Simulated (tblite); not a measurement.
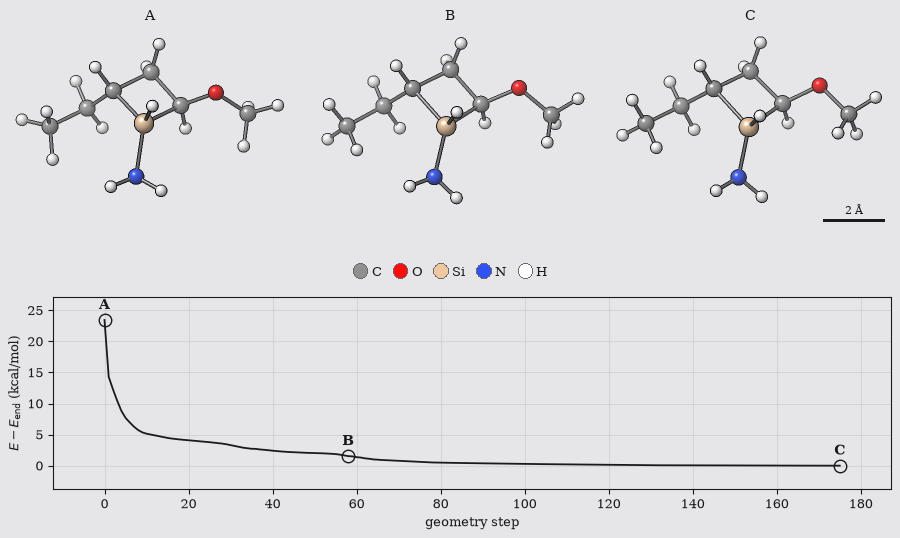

Frames of a relaxation of C6H15NOSi, marked on the history of the run. A ball-and-stick model, seen from a free direction.

Computed with GFN2-xTB geometry optimisation, gas phase (tblite 0.8.0). 

> Describe the path.

Over 175 geometry steps the energy falls by 23.4 kcal/mol. An H atom moves most after the best rigid fit: 1.22 Å. Largest moves by element: H 1.22 Å, O 0.60 Å, N 0.47 Å, C 0.45 Å, Si 0.30 Å. Some distances before and after: C–Si 1.810 → 1.917 Å, C–Si 1.862 → 1.922 Å, N–Si 1.777 → 1.725 Å, C–H 1.134 → 1.092 Å. Bond angles that change, for instance: Si–N–H 108.7° → 118.6°, O–C–Si 109.3° → 118.4°, C–C–H 115.8° → 109.4°. Among other motions, torsion angles change about C–O by about 55°, C–C by about 35°. From step 0 to 58: H atoms move most (0.72 Å), energy −21.9 kcal/mol. From step 58 to 175: an H atom moves most (0.70 Å), energy −1.54 kcal/mol.

```tsv
step	E − E(0), kcal/mol
0	0.00
1	-9.14
2	-11.13
3	-12.95
4	-14.60
5	-15.73
6	-16.47
7	-17.15
8	-17.70
9	-18.07
10	-18.29
19	-19.29
27	-19.80
36	-20.73
45	-21.27
53	-21.48
62	-22.25
71	-22.67
79	-22.93
88	-23.04
97	-23.11
106	-23.20
114	-23.27
123	-23.31
132	-23.37
140	-23.38
149	-23.39
158	-23.41
166	-23.42
175	-23.43
```

Run time: the GFN2-xTB geometry optimisation behind this (24 atoms in its input) needed 5.1 s of wall time on one thread of Intel Xeon at 2.5 GHz, with a peak memory of 0.18 GiB. The host was shared, so the time is rough.
